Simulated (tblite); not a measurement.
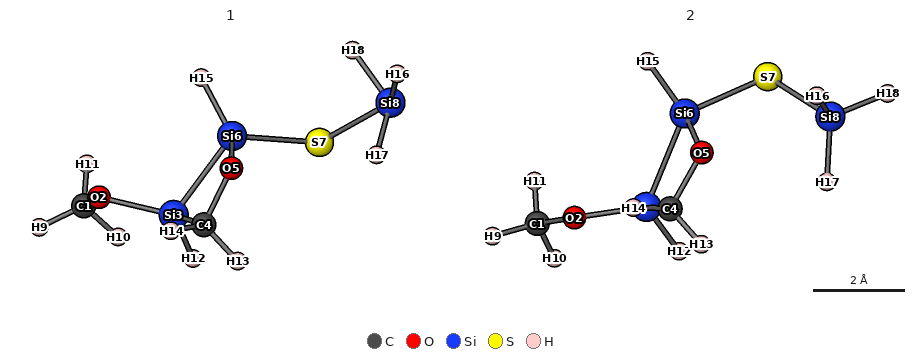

Two geometries of C2H10O2SSi3, drawn at one scale. One is the start of a relaxation, the other its converged end. The picture is a ball-and-stick view, seen from a free direction.

All numbers below come from GFN2-xTB geometry optimisation, gas phase (tblite). 

Which geometry has the lower energy?

Structure 2 is the relaxed one. Over 208 geometry steps the energy falls by 5.005 eV. H18 moves most after the best rigid fit: 1.92 Å. Largest moves by element: H 1.92 Å, S 1.49 Å, Si 0.65 Å, O 0.60 Å, C 0.42 Å. Some distances before and after: Si3–Si6 2.202 → 2.308 Å, O2–Si3 1.710 → 1.617 Å, Si3–C4 1.833 → 1.921 Å, O5–Si6 1.704 → 1.655 Å. Bond angles that change, for instance: H16–Si8–H17 81.6° → 112.8°, H16–Si8–H18 81.3° → 112.3°, S7–Si8–H17 79.3° → 108.6°. Groups turn about Si6–S7 by about 55°, C1–O2 by about 30°, C4–O5 by about 30°.

Timing: the GFN2-xTB geometry optimisation behind this (18 atoms in its input) needed 9.6 s on one thread of AMD EPYC, with a peak memory of 0.18 GiB. The host was shared with other jobs, which can slow a run.
